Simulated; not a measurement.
Ga48O72Si: geometry relaxation (part 1 of 3)

- system: Ga48O72Si (defect cell, 121 atoms in the cell)
- method: DFT, PBEsol, PAW, plane waves

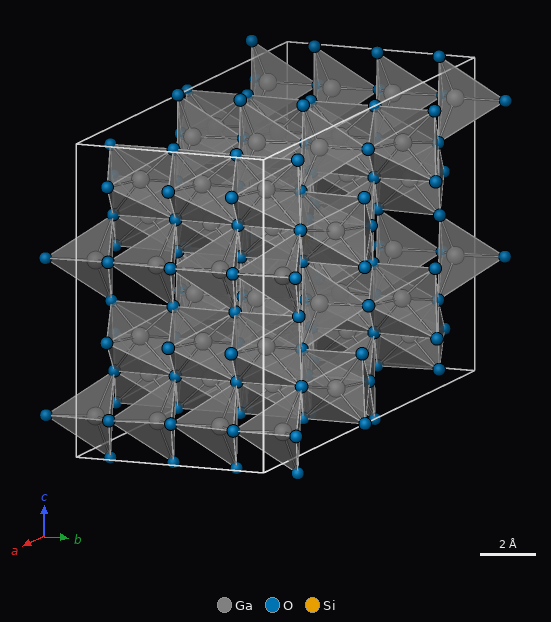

The input geometry (polyhedral view of the cell of the calculation, seen at an oblique angle; polyhedra are completed across the faces of the cell). An atom can appear more than once, as a periodic image.

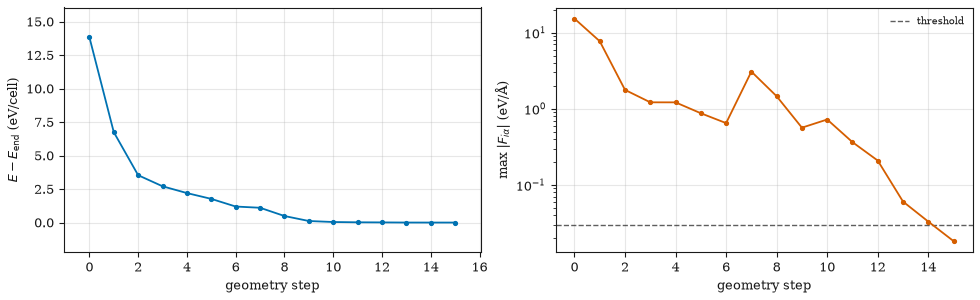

Progress of the relaxation, step by step (the first geometry is step 0 here and step 1 in the log).

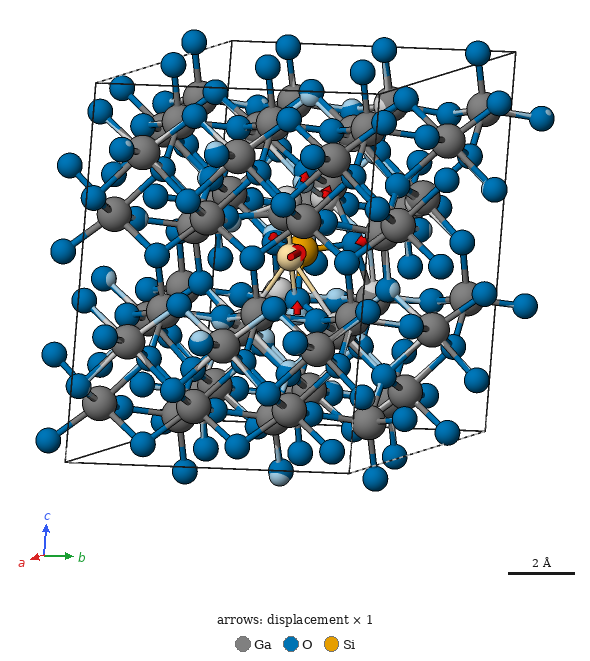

Start (faint) and end (solid) with the displacements as red arrows, at true length (ball-and-stick view of the cell of the calculation (origin shifted), with bonded neighbours outside it, seen slightly off an axis). After 15 geometry steps the energy has fallen by 13.842 eV per cell of the calculation. The largest force component goes from 15 to 0.018 eV/Å. Si121 moves most: 1.34 Å. Largest moves by element: Si 1.34 Å, O 0.47 Å, Ga 0.46 Å. The lattice vectors keep their values. Distances before and after: O72–Si121 3.100 → 1.705 Å, O70–Si121 3.073 → 1.696 Å, Ga35–Si121 2.571 → 3.192 Å, Ga12–O72 1.934 → 2.519 Å. New bonds form: O70–Si121 (3.07 → 1.70 Å), O72–Si121 (3.10 → 1.71 Å). Bonds break: Ga12–O72 (1.93 → 2.52 Å). Among the angles that change: Ga35–O51–Si121 92.7° → 127.7°, Ga33–O51–Si121 92.0° → 120.5°, O72–Ga10–O82 172.8° → 146.5°. (Atoms are counted from 1 in the order of the input.)

These pictures come from the run below.

### The input
```yaml
crystal:
  lattice:
    - [12.277475, 0.000000, 0.000875]
    - [0.000000, 9.141769, 0.000000]
    - [-2.757181, 0.000000, 11.289146]
  atoms:
    - { symbol: Ga, position: [0.408471, 0.163146, 0.102512] }
    - { symbol: Ga, position: [0.408562, 0.163459, 0.599367] }
    - { symbol: Ga, position: [0.410309, 0.501118, 0.105356] }
    - { symbol: Ga, position: [0.444855, 0.501678, 0.681956] }
    - { symbol: Ga, position: [0.412213, 0.832497, 0.102722] }
    - { symbol: Ga, position: [0.406856, 0.833980, 0.599564] }
    - { symbol: Ga, position: [0.157140, 0.166239, 0.156271] }
    - { symbol: Ga, position: [0.160249, 0.166120, 0.655887] }
    - { symbol: Ga, position: [0.159595, 0.501122, 0.156300] }
    - { symbol: Ga, position: [0.159584, 0.500581, 0.657056] }
    - { symbol: Ga, position: [0.158076, 0.831471, 0.159472] }
    - { symbol: Ga, position: [0.159830, 0.833448, 0.657786] }
    - { symbol: Ga, position: [0.090437, 0.999249, 0.397334] }
    - { symbol: Ga, position: [0.090243, 0.998085, 0.900099] }
    - { symbol: Ga, position: [0.090295, 0.333708, 0.396814] }
    - { symbol: Ga, position: [0.088963, 0.337595, 0.897934] }
    - { symbol: Ga, position: [0.089728, 0.669001, 0.399437] }
    - { symbol: Ga, position: [0.090786, 0.664627, 0.898857] }
    - { symbol: Ga, position: [0.910484, 0.002742, 0.102166] }
    - { symbol: Ga, position: [0.908046, 0.000762, 0.599385] }
    - { symbol: Ga, position: [0.909543, 0.333312, 0.103185] }
    - { symbol: Ga, position: [0.912725, 0.330472, 0.601526] }
    - { symbol: Ga, position: [0.911199, 0.668901, 0.103515] }
    - { symbol: Ga, position: [0.908292, 0.666039, 0.602441] }
    - { symbol: Ga, position: [0.658716, 0.003447, 0.158786] }
    - { symbol: Ga, position: [0.653915, 0.996166, 0.659717] }
    - { symbol: Ga, position: [0.658991, 0.334923, 0.158053] }
    - { symbol: Ga, position: [0.658419, 0.335360, 0.656078] }
    - { symbol: Ga, position: [0.659656, 0.667706, 0.156604] }
    - { symbol: Ga, position: [0.658802, 0.667617, 0.657500] }
    - { symbol: Ga, position: [0.342179, 0.998193, 0.342515] }
    - { symbol: Ga, position: [0.338017, 0.998495, 0.839139] }
    - { symbol: Ga, position: [0.343159, 0.335211, 0.341325] }
    - { symbol: Ga, position: [0.340354, 0.335411, 0.840914] }
    - { symbol: Ga, position: [0.340384, 0.665950, 0.343873] }
    - { symbol: Ga, position: [0.341759, 0.666492, 0.843369] }
    - { symbol: Ga, position: [0.589676, 0.170000, 0.396742] }
    - { symbol: Ga, position: [0.593574, 0.163269, 0.898899] }
    - { symbol: Ga, position: [0.588104, 0.496159, 0.398100] }
    - { symbol: Ga, position: [0.592903, 0.505923, 0.898456] }
    - { symbol: Ga, position: [0.589016, 0.836059, 0.398815] }
    - { symbol: Ga, position: [0.588890, 0.835173, 0.897381] }
    - { symbol: Ga, position: [0.842877, 0.164033, 0.343527] }
    - { symbol: Ga, position: [0.843653, 0.167153, 0.844287] }
    - { symbol: Ga, position: [0.842967, 0.500727, 0.343844] }
    - { symbol: Ga, position: [0.844039, 0.496390, 0.845892] }
    - { symbol: Ga, position: [0.840322, 0.834454, 0.343575] }
    - { symbol: Ga, position: [0.837008, 0.830693, 0.843950] }
    - { symbol: O, position: [0.335426, 0.167775, 0.444803] }
    - { symbol: O, position: [0.336472, 0.165101, 0.947570] }
    - { symbol: O, position: [0.295387, 0.498645, 0.365061] }
    - { symbol: O, position: [0.335287, 0.501980, 0.945372] }
    - { symbol: O, position: [0.335871, 0.835519, 0.444497] }
    - { symbol: O, position: [0.332231, 0.841751, 0.945981] }
    - { symbol: O, position: [0.326300, 0.166983, 0.216675] }
    - { symbol: O, position: [0.328866, 0.163029, 0.718605] }
    - { symbol: O, position: [0.328146, 0.501544, 0.221372] }
    - { symbol: O, position: [0.326318, 0.498382, 0.717065] }
    - { symbol: O, position: [0.328198, 0.833719, 0.220799] }
    - { symbol: O, position: [0.327221, 0.833173, 0.715394] }
    - { symbol: O, position: [0.002284, 0.164619, 0.373077] }
    - { symbol: O, position: [0.004549, 0.170472, 0.871775] }
    - { symbol: O, position: [0.005518, 0.497934, 0.374688] }
    - { symbol: O, position: [0.006405, 0.498849, 0.874056] }
    - { symbol: O, position: [0.005761, 0.834421, 0.374051] }
    - { symbol: O, position: [0.001662, 0.832328, 0.871531] }
    - { symbol: O, position: [0.163244, 0.994587, 0.056475] }
    - { symbol: O, position: [0.166613, 0.001768, 0.550690] }
    - { symbol: O, position: [0.164003, 0.329643, 0.055454] }
    - { symbol: O, position: [0.164448, 0.332032, 0.556423] }
    - { symbol: O, position: [0.165652, 0.666849, 0.053128] }
    - { symbol: O, position: [0.165123, 0.669876, 0.553710] }
    - { symbol: O, position: [0.836375, 0.004125, 0.446688] }
    - { symbol: O, position: [0.832901, 0.994583, 0.944104] }
    - { symbol: O, position: [0.837369, 0.334861, 0.444997] }
    - { symbol: O, position: [0.834986, 0.333597, 0.946666] }
    - { symbol: O, position: [0.836381, 0.664877, 0.443554] }
    - { symbol: O, position: [0.834674, 0.669820, 0.945080] }
    - { symbol: O, position: [0.173735, 0.000681, 0.282419] }
    - { symbol: O, position: [0.173435, 0.001371, 0.784368] }
    - { symbol: O, position: [0.173354, 0.333245, 0.283500] }
    - { symbol: O, position: [0.172261, 0.334129, 0.778264] }
    - { symbol: O, position: [0.173591, 0.667039, 0.280922] }
    - { symbol: O, position: [0.174525, 0.670064, 0.781437] }
    - { symbol: O, position: [0.825219, 0.006251, 0.219095] }
    - { symbol: O, position: [0.826424, 0.001671, 0.717943] }
    - { symbol: O, position: [0.824851, 0.332919, 0.218504] }
    - { symbol: O, position: [0.825979, 0.335541, 0.718817] }
    - { symbol: O, position: [0.827110, 0.663057, 0.217424] }
    - { symbol: O, position: [0.827362, 0.670303, 0.718199] }
    - { symbol: O, position: [0.499183, 0.999871, 0.129334] }
    - { symbol: O, position: [0.495105, 0.005738, 0.625133] }
    - { symbol: O, position: [0.497232, 0.335444, 0.127970] }
    - { symbol: O, position: [0.494684, 0.332224, 0.627582] }
    - { symbol: O, position: [0.497237, 0.665966, 0.130329] }
    - { symbol: O, position: [0.494971, 0.666479, 0.627920] }
    - { symbol: O, position: [0.502926, 0.000707, 0.371671] }
    - { symbol: O, position: [0.505803, 0.001188, 0.872192] }
    - { symbol: O, position: [0.504018, 0.333561, 0.368127] }
    - { symbol: O, position: [0.503473, 0.335056, 0.872858] }
    - { symbol: O, position: [0.502868, 0.667103, 0.373568] }
    - { symbol: O, position: [0.504268, 0.668008, 0.875117] }
    - { symbol: O, position: [0.666626, 0.166851, 0.056355] }
    - { symbol: O, position: [0.665247, 0.163426, 0.555520] }
    - { symbol: O, position: [0.666578, 0.500663, 0.056829] }
    - { symbol: O, position: [0.663598, 0.500819, 0.555167] }
    - { symbol: O, position: [0.662970, 0.832043, 0.055707] }
    - { symbol: O, position: [0.664614, 0.832421, 0.557770] }
    - { symbol: O, position: [0.674728, 0.160369, 0.282408] }
    - { symbol: O, position: [0.672198, 0.169072, 0.780250] }
    - { symbol: O, position: [0.674382, 0.499388, 0.281104] }
    - { symbol: O, position: [0.672184, 0.497326, 0.780923] }
    - { symbol: O, position: [0.672180, 0.835629, 0.279703] }
    - { symbol: O, position: [0.672800, 0.830601, 0.783821] }
    - { symbol: O, position: [0.994249, 0.167985, 0.123083] }
    - { symbol: O, position: [0.997365, 0.167385, 0.629658] }
    - { symbol: O, position: [0.996427, 0.501948, 0.129971] }
    - { symbol: O, position: [0.995308, 0.498020, 0.625608] }
    - { symbol: O, position: [0.996108, 0.834683, 0.124479] }
    - { symbol: O, position: [0.997977, 0.833500, 0.626542] }
    - { symbol: Si, position: [0.373970, 0.496142, 0.525269] }
  symmetry: { detect: false }
kpoints:
  mp_grid: { grid: [1, 1, 1], shift: [0.25, 0.25, 0.25] }
hamiltonian:
  xc: pbesol
scf:
  occupations: { method: fermi_dirac, width: 0.01 }
relax:
  f_tol: 0.03
  max_steps: 80
  escape_saddle: false
  adjacent_minimum: "off"
output:
  forces: true
  eigenvalues: true
  populations: true
  write_density: true
  write_potential: true
  elf: true
  volumetric_format: npy
```

Launched with:
```bash
dft run in.yaml --threads 4 --pin off --max-ram 61750MiB --runs-dir r --events-out ev --progress --plain --backend cuda --devices 0, --max-vram 37GiB
```

### Log
```
Pseudopotentials: kind: paw
Functional definition: PBEsol
  exchange = pbesol_x
  correlation = pbesol_c
Crystal: 121 atoms, lattice volume = 1267.091 Å³
Basis set: ecut = 420 eV, 24771 PW (Γ), exchange–correlation on 180×128×160 points (8 copies of the dense FFT grid, shifted against one another)
Bands: 651, of which v1, the nominal top of the filled ones, is band 530 counted from 1 (529 counted from 0)
Symmetry: 1 space group operations
k-points: 1
Non-local potential: Ga, projectors of the file, l = 0: 2, l = 1: 2, l = 2: 3, l = 3: 1
Non-local potential: O, projectors of the file, l = 0: 2, l = 1: 2, l = 2: 1
Non-local potential: Si, projectors of the file, l = 0: 2, l = 1: 2, l = 2: 2
PAW form: soft (Blöchl's): semilocal exchange-correlation on the pseudo side does not see the compensation charge
PAW frozen core: Ga, regenerated for the run's functional, and the local potential with it (the file was generated under x = pbe(κ = 0.804, μ = 0.2195149727645171), c = pbe(β = 0.06672455060314922))
PAW frozen core: O, regenerated for the run's functional, and the local potential with it (the file was generated under x = pbe(κ = 0.804, μ = 0.2195149727645171), c = pbe(β = 0.06672455060314922))
PAW frozen core: Si, regenerated for the run's functional, and the local potential with it (the file was generated under x = pbe(κ = 0.804, μ = 0.2195149727645171), c = pbe(β = 0.06672455060314922))
PAW one-centre angular grid: Ga, 590 points (default); XC on 64 Gauss nodes
PAW one-centre angular grid: O, 110 points (default); XC on 64 Gauss nodes
PAW one-centre angular grid: Si, 110 points (default); XC on 64 Gauss nodes
Initial density: superposition of atomic densities (neutral atoms: chi_scale 0, normalization atom), corrected by the library's trained network
Initial wavefunctions: pseudopotential atomic-orbital guess
Functional: x = pbesol(κ = 0.804, μ = 0.12345679012345678), c = pbesol(β = 0.046)
SCF iter   1: F=—  HF=-220706.162065 eV  |F-HF|=—  |Δ(HF+E_count)|=         —  Δρ=1.79e-2  dr2=3.92e0  ethr=1.77e-3  ⟨swp⟩=6.0  Hψ=2482  notcnv=0  defer=10
preconditioner: auto → Resta (q_TF=auto, 2.648 Å⁻¹)  ε∞=4.8  [insulator: Δε(μ)=0.177 eV  Ē_g=17.469 eV  σ=0.010 eV  W_gap=1.00  n_scr=390 (ndim 8)  ℏωp=34.0 eV  f_vac=0.013  D(μ)=0.06/eV (n_scr^D=0)  ε∞_Penn≈4.8]
SCF iter   2: F=—  HF=-220705.386146 eV  |F-HF|=—  |Δ(HF+E_count)|=   7.76e-1  Δρ=5.94e-3  dr2=1.46e0  ethr=3.69e-4  ⟨swp⟩=2.0  Hψ=896  notcnv=0  defer=115
SCF iter   3: F=—  HF=-220705.293760 eV  |F-HF|=—  |Δ(HF+E_count)|=   9.24e-2  Δρ=3.58e-3  dr2=4.81e-1  ethr=1.38e-4  ⟨swp⟩=3.0  Hψ=1006  notcnv=0  defer=115
SCF iter   4: F=—  HF=-220705.263845 eV  |F-HF|=—  |Δ(HF+E_count)|=   2.99e-2  Δρ=1.52e-3  dr2=5.65e-2  ethr=4.54e-5  ⟨swp⟩=2.0  Hψ=754  notcnv=0  defer=115
SCF iter   5: F=—  HF=-220705.263744 eV  |F-HF|=—  |Δ(HF+E_count)|=   1.02e-4  Δρ=9.43e-4  dr2=1.69e-2  ethr=5.33e-6  ⟨swp⟩=2.0  Hψ=1072  notcnv=0  defer=115
SCF iter   6: F=—  HF=-220705.264512 eV  |F-HF|=—  |Δ(HF+E_count)|=   7.68e-4  Δρ=2.36e-4  dr2=1.03e-3  ethr=1.59e-6  ⟨swp⟩=2.0  Hψ=1072  notcnv=0  defer=115
SCF iter   7: F=—  HF=-220705.264547 eV  |F-HF|=—  |Δ(HF+E_count)|=   3.44e-5  Δρ=1.06e-4  dr2=1.31e-4  ethr=9.68e-8  ⟨swp⟩=2.0  Hψ=1064  notcnv=0  defer=115
SCF iter   8: F=—  HF=-220705.264574 eV  |F-HF|=—  |Δ(HF+E_count)|=   2.70e-5  Δρ=4.89e-5  dr2=3.51e-5  ethr=1.23e-8  ⟨swp⟩=2.0  Hψ=1067  notcnv=0  defer=115
SCF iter   9: F=-220705.264574 eV  HF=-220705.264576 eV  |F-HF|=2.18e-6  |Δ(HF+E_count)|=   2.62e-6  Δρ=2.04e-5  dr2=4.97e-6  ethr=2.12e-9  ⟨swp⟩=17.0  Hψ=6567  notcnv=0
SCF 1 converged in 9 iterations: F = -220705.264574 eV  dr2 = 4.97e-6
  greatest PAW one-centre occupation: 0.998 electrons in one spin orbital (limit 2), on the Ga atom at site 34 (counted from 0), in its partial waves of l = 2
relax step   1: F+E_penalty+E_count = -220705.26457401 eV  Δ(F+E_penalty+E_count) = +0.000e0 eV  max|allowed force component| = 1.529e1 eV/Å  Δτ_max = 0.0000 Å  (9 SCF iters, dr2 threshold 2.25e-5 eV, accepted)
Initial density: handed on by an earlier stage of this run
Initial wavefunctions: those handed on with the density
iter 1 solved again at ethr=2.65e-4 eV; its pass at ethr=3.10e-3 eV (dr2=2.81e0 eV) is discarded
SCF iter   1: F=—  HF=-220712.939882 eV  |F-HF|=—  |Δ(HF+E_count)|=         —  Δρ=1.60e-2  dr2=2.81e0  ethr=2.65e-4  ⟨swp⟩=1.0  Hψ=2265  notcnv=0  defer=113
preconditioner: auto → Resta (q_TF=auto, 2.648 Å⁻¹)  ε∞=4.7  [insulator: Δε(μ)=0.480 eV  Ē_g=17.543 eV  σ=0.010 eV  W_gap=1.00  n_scr=390 (ndim 8)  ℏωp=34.0 eV  f_vac=0.009  D(μ)=0.00/eV (n_scr^D=0)  ε∞_Penn≈4.7]
SCF iter   2: F=—  HF=-220712.423984 eV  |F-HF|=—  |Δ(HF+E_count)|=   5.16e-1  Δρ=7.52e-3  dr2=3.07e-1  ethr=2.65e-4  ⟨swp⟩=4.0  Hψ=1002  notcnv=0  defer=113
SCF iter   3: F=—  HF=-220712.348713 eV  |F-HF|=—  |Δ(HF+E_count)|=   7.53e-2  Δρ=1.88e-3  dr2=4.12e-2  ethr=2.90e-5  ⟨swp⟩=3.0  Hψ=1291  notcnv=0  defer=115
SCF iter   4: F=—  HF=-220712.358117 eV  |F-HF|=—  |Δ(HF+E_count)|=   9.40e-3  Δρ=8.14e-4  dr2=1.58e-2  ethr=3.88e-6  ⟨swp⟩=3.0  Hψ=1075  notcnv=0  defer=115
SCF iter   5: F=—  HF=-220712.354651 eV  |F-HF|=—  |Δ(HF+E_count)|=   3.47e-3  Δρ=2.79e-4  dr2=2.27e-3  ethr=1.49e-6  ⟨swp⟩=2.0  Hψ=1186  notcnv=0  defer=115
SCF iter   6: F=—  HF=-220712.354563 eV  |F-HF|=—  |Δ(HF+E_count)|=   8.88e-5  Δρ=1.95e-4  dr2=1.76e-3  ethr=2.14e-7  ⟨swp⟩=2.0  Hψ=1067  notcnv=0  defer=115
SCF iter   7: F=—  HF=-220712.354421 eV  |F-HF|=—  |Δ(HF+E_count)|=   1.41e-4  Δρ=4.49e-5  dr2=7.40e-5  ethr=1.66e-7  ⟨swp⟩=2.0  Hψ=994  notcnv=0  defer=115
SCF iter   8: F=-220712.354401 eV  HF=-220712.354415 eV  |F-HF|=1.37e-5  |Δ(HF+E_count)|=   6.41e-6  Δρ=2.21e-5  dr2=6.51e-6  ethr=6.98e-9  ⟨swp⟩=18.0  Hψ=7666  notcnv=0
relax step   2: F+E_penalty+E_count = -220712.35440103 eV  Δ(F+E_penalty+E_count) = -7.090e0 eV  max|allowed force component| = 7.718e0 eV/Å  Δτ_max = 0.1967 Å  (8 SCF iters, dr2 threshold 1.00e-4 eV, accepted)
preconditioner: auto → Resta (q_TF=auto, 2.648 Å⁻¹)  ε∞=4.7  [insulator: Δε(μ)=0.659 eV  Ē_g=17.539 eV  σ=0.010 eV  W_gap=1.00  n_scr=390 (ndim 8)  ℏωp=34.0 eV  f_vac=0.007  D(μ)=0.00/eV (n_scr^D=0)  ε∞_Penn≈4.7]
relax step   3: F+E_penalty+E_count = -220715.57139017 eV  Δ(F+E_penalty+E_count) = -3.217e0 eV  max|allowed force component| = 1.773e0 eV/Å  Δτ_max = 0.1923 Å  (7 SCF iters, dr2 threshold 1.00e-4 eV, accepted)
preconditioner: auto → Resta (q_TF=auto, 2.648 Å⁻¹)  ε∞=4.8  [insulator: Δε(μ)=0.636 eV  Ē_g=17.520 eV  σ=0.010 eV  W_gap=1.00  n_scr=390 (ndim 8)  ℏωp=34.0 eV  f_vac=0.007  D(μ)=0.00/eV (n_scr^D=0)  ε∞_Penn≈4.8]
```

Cost: the PBEsol relaxation behind this (121 atoms in its input) needed 97 s of wall time on one NVIDIA H100 GPU, with 4 threads of AMD EPYC 7R13. The host was shared, and the program was a development build.
